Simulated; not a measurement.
# What a change does: single-point calculation on C$_{3}$H$_{5}$FSi

System: C$_{3}$H$_{5}$FSi.
Method of run A: RKS r2SCAN-D4/def2-SVP.

Text and figures count atoms from 1; the logs count them from 0 in places.

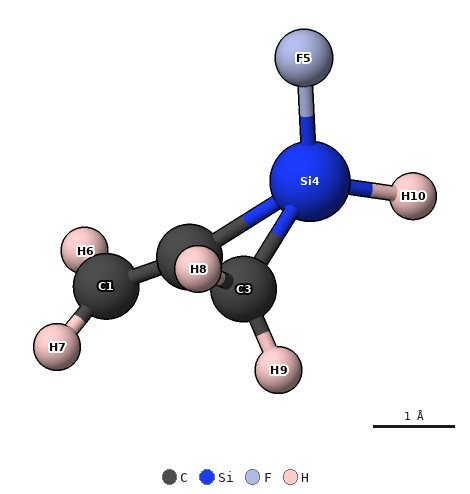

Fig. 1: The input geometry (ball-and-stick view, seen at a tilt; atoms are numbered from 1 in the order of the input).

### The input, run A
```yaml
crystal:
  periodic: [false, false, false]
  atoms:
    - { symbol: C, position_ang: [-1.719097, -0.482399, 0.145566] }
    - { symbol: C, position_ang: [-0.509777, -0.1435, -0.039251] }
    - { symbol: C, position_ang: [0.766181, -0.1252, 0.817844] }
    - { symbol: Si, position_ang: [0.937377, 0.493387, -0.920874] }
    - { symbol: F, position_ang: [1.118692, 2.083995, -1.2] }
    - { symbol: H, position_ang: [-2.425382, -0.37888, -0.599549] }
    - { symbol: H, position_ang: [-2.042641, -0.874171, 1.047089] }
    - { symbol: H, position_ang: [0.758276, 0.590116, 1.655773] }
    - { symbol: H, position_ang: [1.186693, -1.097408, 1.121148] }
    - { symbol: H, position_ang: [1.65697, -0.248109, -1.979582] }
basis:
  gaussian: { orbitals: def2-SVP }
hamiltonian:
  xc: r2scan
  dispersion: d4
output:
  forces: true
```

Launched with:
```bash
dft run input.yaml --threads 1 --pin off --max-ram 2560MiB --backend cpu --events-out ev --progress --plain --runs-dir out
```

Hardware: 1 thread of Arm Neoverse V1, 24 GiB of memory available, shared host.

### Output (run A)
```
Engine: dft, aarch64-unknown-linux-gnu
Functional definition: r2SCAN
  parameter k0 = 0.174
  parameter k1 = 0.065
  parameter a1 = 4.9479
  exchange = r2scan_x(k0 = k0, k1 = k1, a1 = a1)
  correlation = r2scan_c
1108 factors; their error is unknown
mean field evaluation 1: about -13765.3200 eV, gradient 6.2e1 eV
mean field evaluation 2: about -13747.4326 eV, gradient 1.0e2 eV
mean field evaluation 4: about -13775.1858 eV, gradient 8.1e0 eV
mean field evaluation 8: about -13775.3206 eV, gradient 2.6e-1 eV
mean field evaluation 16: about -13775.2485 eV, gradient 3.3e-4 eV
mean field -13775.24854315 eV, -506.2310467618 hartree, gradient 3.2e-5 eV, S^2 0.000000; 0 other end points of the search recorded, 0 dependent functions left out
the calculation of the forces begins
reference -13775.24855278 eV, -506.2310471157 hartree; 23, 23 occupied and 76, 76 virtual orbitals, 1108 factors
Total energy: -13775.29800496 eV, -506.2328644498 hartree
Atom 0 at    -1.719097    -0.482399     0.145566 Å, force    -1.792602    -0.525877     0.288739 eV/Å
Atom 1 at    -0.509777    -0.143500    -0.039251 Å, force     4.355364     1.227664    -0.652219 eV/Å
Atom 2 at     0.766181    -0.125200     0.817844 Å, force     0.111174     0.014531     0.019002 eV/Å
Atom 3 at     0.937377     0.493387    -0.920874 Å, force     0.058261     0.006135    -0.007627 eV/Å
Atom 4 at     1.118692     2.083995    -1.200000 Å, force     0.005330     0.019803     0.000851 eV/Å
Atom 5 at    -2.425382    -0.378880    -0.599549 Å, force    -1.878830     0.257972    -1.917589 eV/Å
Atom 6 at    -2.042641    -0.874171     1.047089 Å, force    -0.861524    -0.999346     2.291413 eV/Å
Atom 7 at     0.758276     0.590116     1.655773 Å, force    -0.004243     0.000122    -0.013341 eV/Å
Atom 8 at     1.186693    -1.097408     1.121148 Å, force    -0.002804     0.005334    -0.008933 eV/Å
Atom 9 at     1.656970    -0.248109    -1.979582 Å, force     0.009874    -0.006337    -0.000294 eV/Å
Dipole moment:    -0.050786    -0.272329     0.088413 e Å
```

For run B the input was changed thus:
```diff
-    - { symbol: C, position_ang: [-0.509777, -0.1435, -0.039251] }
-    - { symbol: C, position_ang: [0.766181, -0.1252, 0.817844] }
-    - { symbol: Si, position_ang: [0.937377, 0.493387, -0.920874] }
-    - { symbol: F, position_ang: [1.118692, 2.083995, -1.2] }
-    - { symbol: H, position_ang: [-2.425382, -0.37888, -0.599549] }
-    - { symbol: H, position_ang: [-2.042641, -0.874171, 1.047089] }
-    - { symbol: H, position_ang: [0.758276, 0.590116, 1.655773] }
-    - { symbol: H, position_ang: [1.186693, -1.097408, 1.121148] }
-    - { symbol: H, position_ang: [1.65697, -0.248109, -1.979582] }
+    - { symbol: C, position_ang: [-0.599821, 0.033624, 0.035176] }
+    - { symbol: C, position_ang: [0.618728, 0.214593, 0.954634] }
+    - { symbol: Si, position_ang: [0.766912, 0.922241, -0.751933] }
+    - { symbol: F, position_ang: [0.708866, 2.531731, -0.968708] }
+    - { symbol: H, position_ang: [-2.42868, -0.229735, -0.511996] }
+    - { symbol: H, position_ang: [-2.063135, -0.702522, 1.061474] }
+    - { symbol: H, position_ang: [0.462162, 0.885466, 1.814449] }
+    - { symbol: H, position_ang: [1.172652, -0.692225, 1.245945] }
+    - { symbol: H, position_ang: [1.63946, 0.344733, -1.797705] }
```

Predict how the results change.

With the same method and basis, run B lies 15.0 kcal/mol higher. The largest force goes from 4.572 to 7.799 eV/Å.

### Output (run B)
```
Engine: dft, aarch64-unknown-linux-gnu
Functional definition: r2SCAN
  parameter k0 = 0.174
  parameter k1 = 0.065
  parameter a1 = 4.9479
  exchange = r2scan_x(k0 = k0, k1 = k1, a1 = a1)
  correlation = r2scan_c
1108 factors; their error is unknown
mean field evaluation 1: about -13764.1346 eV, gradient 6.4e1 eV
mean field evaluation 2: about -13744.7589 eV, gradient 1.0e2 eV
mean field evaluation 4: about -13774.5215 eV, gradient 8.6e0 eV
mean field evaluation 8: about -13774.6699 eV, gradient 2.8e-1 eV
mean field evaluation 16: about -13774.5982 eV, gradient 2.4e-4 eV
mean field -13774.59824212 eV, -506.2071486397 hartree, gradient 2.5e-5 eV, S^2 0.000000; 0 other end points of the search recorded, 0 dependent functions left out
the calculation of the forces begins
reference -13774.59825167 eV, -506.2071489909 hartree; 23, 23 occupied and 76, 76 virtual orbitals, 1108 factors
Total energy: -13774.64791704 eV, -506.2089741596 hartree
Atom 0 at    -1.719097    -0.482399     0.145566 Å, force    -3.022805    -1.257675     0.378774 eV/Å
Atom 1 at    -0.599821     0.033624     0.035176 Å, force     7.250934     2.743550    -0.850781 eV/Å
Atom 2 at     0.618728     0.214593     0.954634 Å, force     0.185234    -0.003789    -0.002253 eV/Å
Atom 3 at     0.766912     0.922241    -0.751933 Å, force     0.157125    -0.013644    -0.060082 eV/Å
Atom 4 at     0.708866     2.531731    -0.968708 Å, force    -0.014655     0.031141     0.005322 eV/Å
Atom 5 at    -2.428680    -0.229735    -0.511996 Å, force    -3.147305     0.312583    -3.315701 eV/Å
Atom 6 at    -2.063135    -0.702522     1.061474 Å, force    -1.421473    -1.817977     3.859959 eV/Å
Atom 7 at     0.462162     0.885466     1.814449 Å, force    -0.038724    -0.014031    -0.003288 eV/Å
Atom 8 at     1.172652    -0.692225     1.245945 Å, force     0.021256     0.022712    -0.018211 eV/Å
Atom 9 at     1.639460     0.344733    -1.797705 Å, force     0.030413    -0.002872     0.006260 eV/Å
Dipole moment:    -0.016462    -0.215823     0.098824 e Å
```

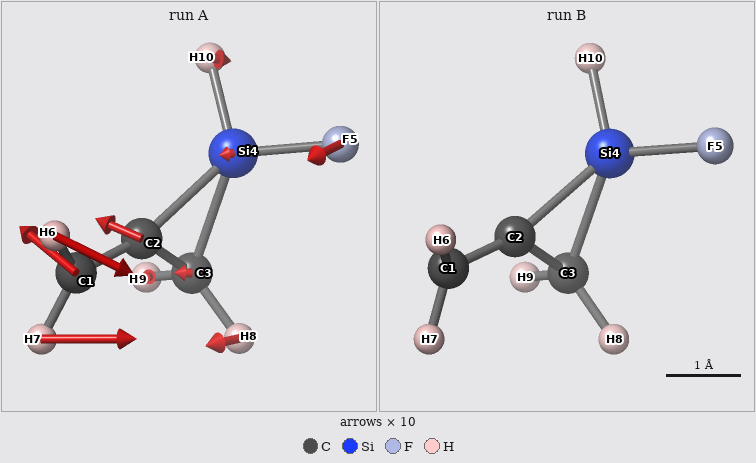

Fig. 2: The two input geometries at one scale (ball-and-stick view, seen at a tilt). The red arrows on the first give the shifts of the atoms after the best rigid fit, magnified 10 times. The atom that moves furthest after the best rigid fit is H7 (0.14 Å). By element the largest moves are H 0.14 Å, C 0.13 Å, F 0.08 Å, Si 0.02 Å. Among the contacts that change: C1–H6 1.032 → 1.000 Å, C1–C2 1.269 → 1.237 Å.

### The two runs side by side

```csv
quantity,run A,run B
outcome,converged,converged
total energy (hartree),−506.232864,−506.208974
largest force (eV/Å),4.572,7.799
basis functions,99,99
wall time (shared host),6.1 s,6 s
```
